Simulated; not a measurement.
# Bands of In₂S₂ monolayer along high-symmetry lines

In₂S₂ monolayer; a = 3.874 Å in the plane. The plot shows bands calculated with the PBE functional (a plane-wave cutoff of 420 eV and 12 × 12 × 1 k-points). Zero is the top of the valence band.

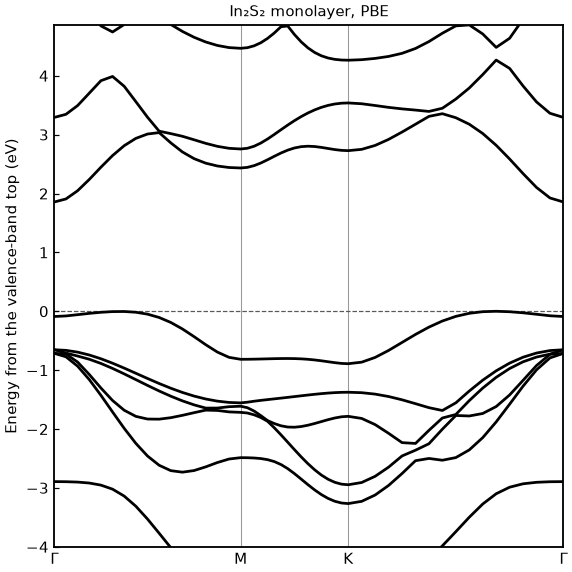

Along this path the valence-band top lies between Γ and K (about 31 % of the way from Γ) and the conduction-band bottom at Γ. The gap between them is 1.86 eV and indirect; the smallest vertical gap is 1.94 eV, at Γ. Another maximum, between Γ and M (about 37 % of the way from Γ), lies only 4 meV lower. Gaps from PBE tend to fall short of measured ones, often by a third or more. Spin–orbit coupling is left out.

| point | highest filled (eV) | lowest empty (eV) | difference (eV) |
| --- | --- | --- | --- |
| Γ | −0.09 | 1.86 | 1.94 |
| M | −0.82 | 2.43 | 3.25 |
| K | −0.89 | 2.73 | 3.62 |

Run time: 13 s on 2 threads of Arm Neoverse V2, shared host (SCF, bands and DOS, PBE-D3(BJ), InS, 4 atoms, k-mesh 12×12×1, cutoff 420 eV).
